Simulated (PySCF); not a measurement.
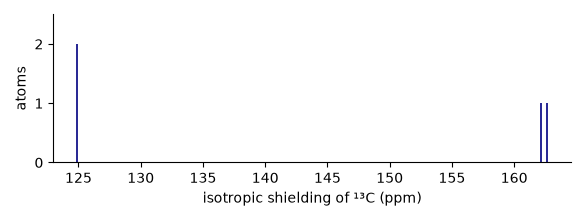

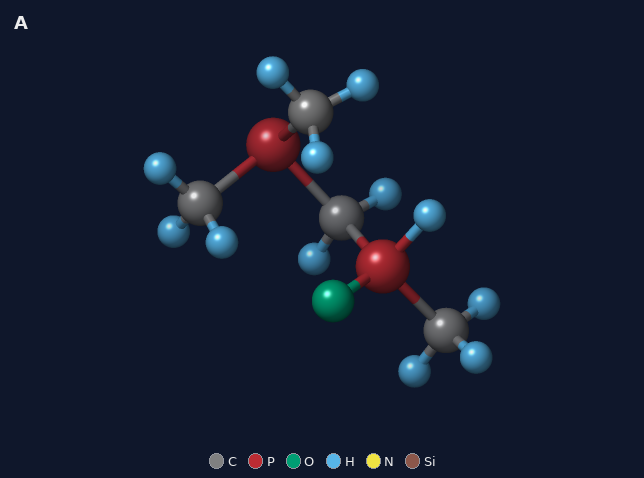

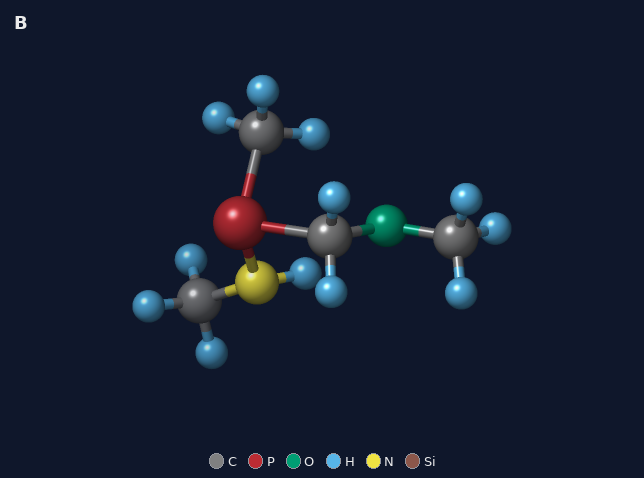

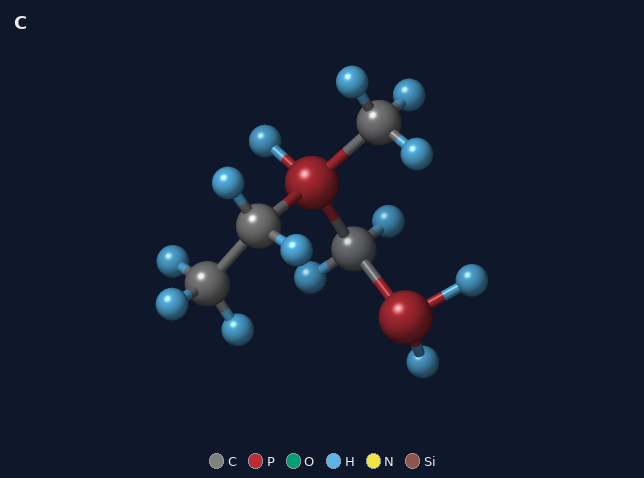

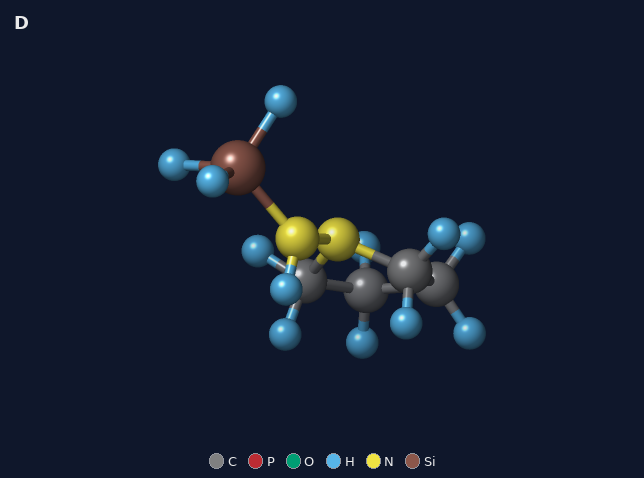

The sticks are computed shieldings of one of the molecules, for one fixed geometry (GFN2-xTB) with near-equal lines merged to their mean. Low shielding means a high chemical shift. Method: GIAO PBE0/pcSseg-1 NMR shielding, non-relativistic, gas phase (PySCF 2.14.0).

> Which molecule gives this pattern?

D, `[SiH3]NN1CCCC1`. Its 4 C atoms give lines at 124.9 (2 atoms), 162.2, 162.7 ppm.

The geometry is semi-empirical. Around P, Si such bond lengths and angles can be off by a tenth of an ångström or more and by several degrees, and values that hang on the shape move with them.

Timing: 4 timed runs behind this (PBE0/pcSseg-1 NMR shielding; inputs of 19 atoms) took 70 to 86 s of wall time each, on one thread (processor not recorded).
